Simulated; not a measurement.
Below: the Eliashberg function α²F against phonon energy of ScAlIn in the AlB2 type, space group P-6m2.

Level of theory: DFT PBEsol, scalar-relativistic, plane waves, PAW; PAW set soft_1. Settings: cutoff 420 eV, 4×4×6 k-mesh, Methfessel-Paxton occupations, smearing width 0.2 eV, 8×8×8 scattering mesh, electron occupations off, 2×2×2 q-mesh, PAW set soft 1. The resistivity is not converged: the component that moves most changes by 114 % between the two finest meshes at 300 K. The structure is a hand-built model.

The structure was built from a prototype and need not be the compound's stable phase.

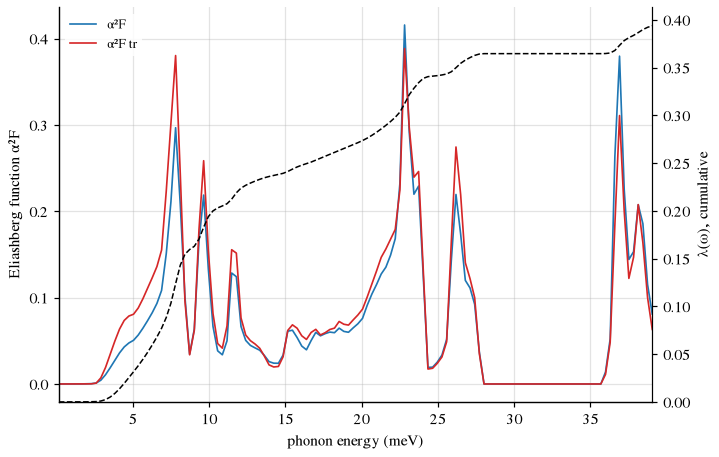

Eliashberg function α²F against phonon energy. The dashed line is the running λ.

Q: Describe the result.

λ = 2∫α²F(ω)/ω dω weights soft modes most: the lower half of the spectrum holds 42 % of the area but 68 % of λ. The coupling constant from the curve is λ = 0.39; modes below 10.3 meV give half. The most distinct maxima of the Eliashberg function α²F (α²F) lie at 7.8, 9.6, 22.8, 26.2 and 36.9 meV, the highest at 22.8 meV.

Run time: 46 s on 4 threads of Arm Neoverse V2, shared host (DFPT phonons and electron-phonon coupling, PBEsol, ScAlIn, 3 atoms, k-mesh 4×4×6, cutoff 420 eV, q-mesh 2×2×2, dense mesh 8×8×8).

[Hosts, paths, dates, database ids (printed as entryN), source tags and the programs' standing remarks are cut or masked in the printed files.]
